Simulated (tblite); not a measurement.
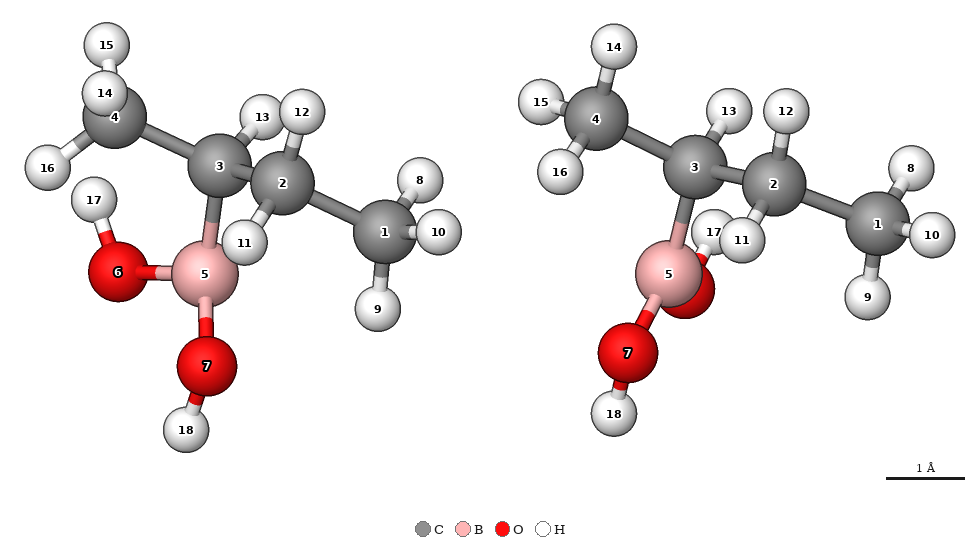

Two geometries of C4H11BO2, drawn at one scale. One is the start of a relaxation, the other its converged end. Style: ball-and-stick. Shown at a tilt.

All numbers below come from tblite, GFN2-xTB geometry optimisation, gas phase. 

### Which of the two is the end point?

The right one is the relaxed one. The atom that moves furthest after the best rigid fit is H17 (1.84 Å). By element the largest moves are H 1.84 Å, O 1.05 Å, C 0.37 Å, B 0.34 Å. Some distances before and after: B5–O6 1.485 → 1.364 Å, B5–O7 1.463 → 1.347 Å, C2–C3 1.473 → 1.536 Å, C2–H11 1.136 → 1.091 Å. Bond angles that change, for instance: C3–B5–O6 112.9° → 123.4°, B5–C3–H13 104.1° → 110.2°, B5–O6–H17 110.5° → 116.4°. Among other motions, groups turn about C3–C4 by about 55°. Over 184 geometry steps the energy falls by 1.476 eV. The run took 1 s on 1 thread of Arm Neoverse V1, on a shared host.
